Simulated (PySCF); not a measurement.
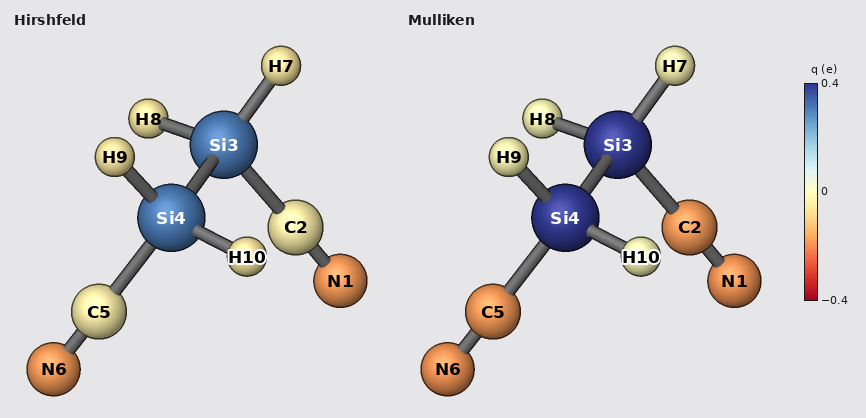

Atomic charges of one calculation by 2 schemes, on one colour scale. The geometry was computed by an optimisation with PBE0-D3(BJ)/def2-SVP. No frequency run is at hand to confirm it as a minimum. Method: PBE0/pcSseg-1 (PySCF 2.14.0).

### Which scheme gives the most polar picture (largest mean size of the charges)?

The Mulliken charges are the largest in size here.

### On which atom do the schemes disagree most?

On C2 (from −0.18 to −0.03 e); C5 (from −0.18 to −0.03 e).

List the charges (e), one line for each set of equivalent atoms.

```json
{"atom": "N1, N6", "Hirshfeld": "−0.18", "Mulliken": "−0.19"}
{"atom": "C2, C5", "Hirshfeld": "−0.03", "Mulliken": "−0.18"}
{"atom": "Si3, Si4", "Hirshfeld": "0.31", "Mulliken": "0.39"}
{"atom": "H7, H9", "Hirshfeld": "−0.05", "Mulliken": "−0.02"}
{"atom": "H8, H10", "Hirshfeld": "−0.05", "Mulliken": "−0.01"}
```

The PBE0/pcSseg-1 NMR shielding run behind this (10 atoms in its input) took 19 s of wall time on one thread (processor not recorded).
